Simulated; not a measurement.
# YI₃ monolayer from above and from the side

YI₃ monolayer; a = 7.473 Å in the plane. The picture shows the structure after relaxing cell and atoms with PBE with D3(BJ) dispersion.

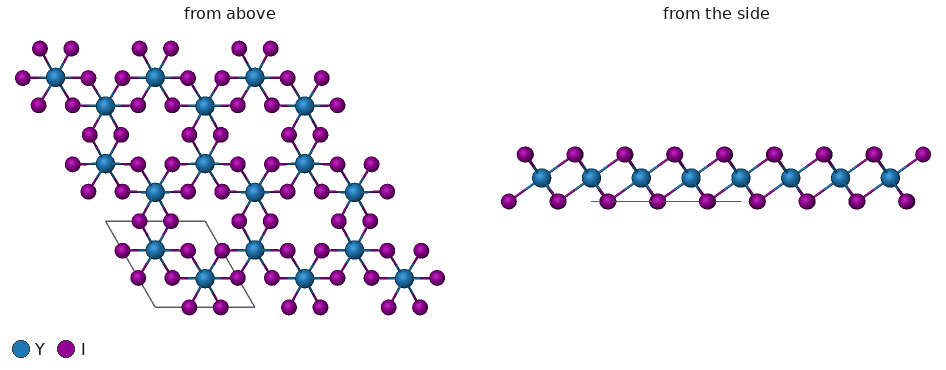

From bottom to top the planes hold I, Y, I, and the layer measures 3.52 Å from the lowest to the highest nuclei. Each Y has six I neighbours, 3.02 Å away, at the corners of an octahedron. Seen from above, the upper and lower neighbours of Y show at different places, turned by about 60°, which tells the octahedron from a prism.

The run (cell relaxation, PBE-D3(BJ), YI3, 8 atoms, k-mesh 6×6×1, cutoff 420 eV) took 83 s on 4 threads of Intel Xeon Platinum 8488C (Sapphire Rapids), shared host.
